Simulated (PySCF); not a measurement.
## Electronic structure of C₅H₁₁OSi (doublet) in real space

Input file:

```
{"job": {"kind": "epr", "basis": "pcH-1"}, "charge": 0, "multiplicity": 2}
O      2.775740    -0.256862    -0.866922
C      1.558769     0.412464    -1.106322
C      0.592522     0.356683     0.070606
C      0.238995    -1.102859     0.479281
C     -1.071709    -1.073031     1.164571
C     -2.104015    -0.311867     0.445720
Si    -1.103699     1.199695    -0.219858
H      3.161840     0.091894    -0.055495
H      1.129074    -0.084022    -1.979511
H      1.750204     1.464971    -1.369950
H      1.088097     0.830965     0.927025
H      0.172822    -1.688684    -0.445423
H      1.020236    -1.549177     1.095413
H     -1.144499    -1.243465     2.224113
H     -2.473918    -0.865777    -0.422511
H     -2.960812    -0.068076     1.068505
H     -1.280252     2.393515     0.608894
H     -1.358153     1.499950    -1.629792
```

Command:

```sh
OMP_NUM_THREADS=1 python probes_run.py task.json out
```

Geometry: GFN2-xTB.

Level of theory: UKS B3LYP, pcH-1 on C H O Si, non-relativistic, mean-field spin-orbit, GIAO (PySCF 2.14.0, density-fitted response routines).

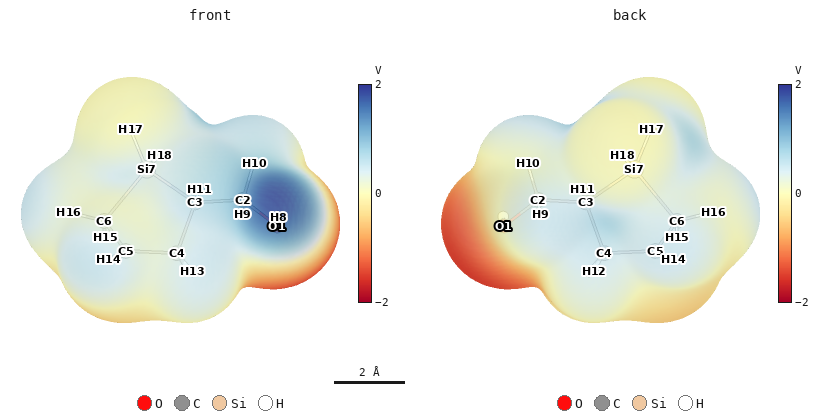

Figure 1. The molecular electrostatic potential painted on the density surface at 0.001 e/bohr³, seen from the front and from behind; the colour scale runs from red (negative) to blue (positive).

### Where is the surface potential most negative and most positive?

The most negative region (about −1.5 V) lies over O1, the most positive (about +1.8 V) over H8. O1 is a likely acceptor of a hydrogen bond.

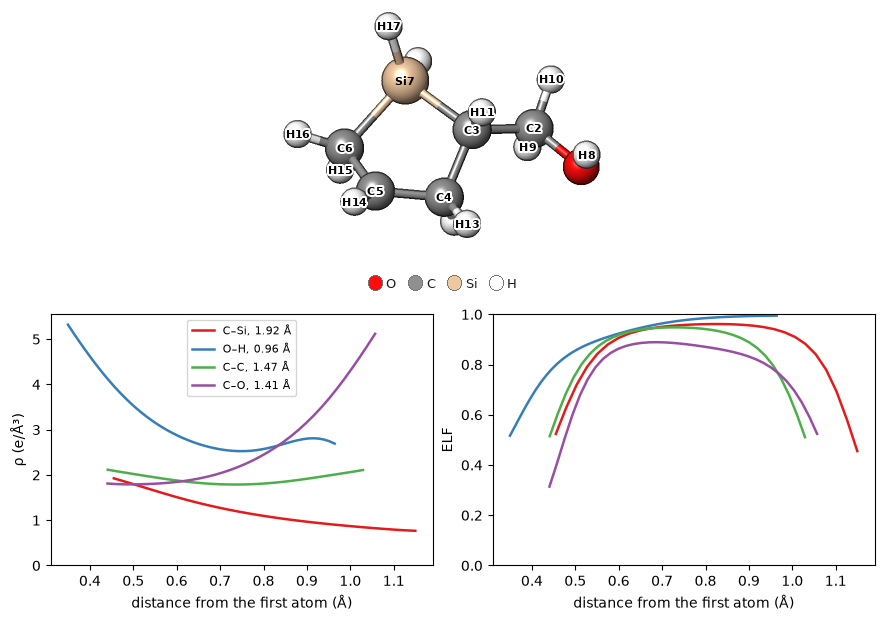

Figure 2. Electron density and ELF along straight lines between neighbouring atoms. The curves leave out the atomic cores. The structure is drawn too.

### What kind of bonding do the profiles show?

C–Si (1.92 Å): the density is about 0.91 e/Å³ at the midpoint; the ELF peaks at about 0.95 between the atoms: a covalent bond.
O–H (0.96 Å): ρ is about 3.7 e/Å³ halfway; the ELF climbs to about 1 towards the hydrogen, as it does in any bond to H (an ordinary covalent bond to hydrogen).
C–C (1.47 Å): ρ is about 1.8 e/Å³ halfway; the ELF peaks at about 0.95 between the atoms (a covalent bond).
C–O (1.41 Å): ρ is about 2.1 e/Å³ halfway, with its minimum of 1.8 e/Å³ about 0.5 Å from C; the ELF peaks at about 0.90 between the atoms; a polar covalent bond.

Time and hardware: the PySCF run behind this (18 atoms in its input) took 2.4 min of wall time on one thread of AMD EPYC, with a peak memory of 0.97 GiB. The host was shared with other jobs, which can slow a run.
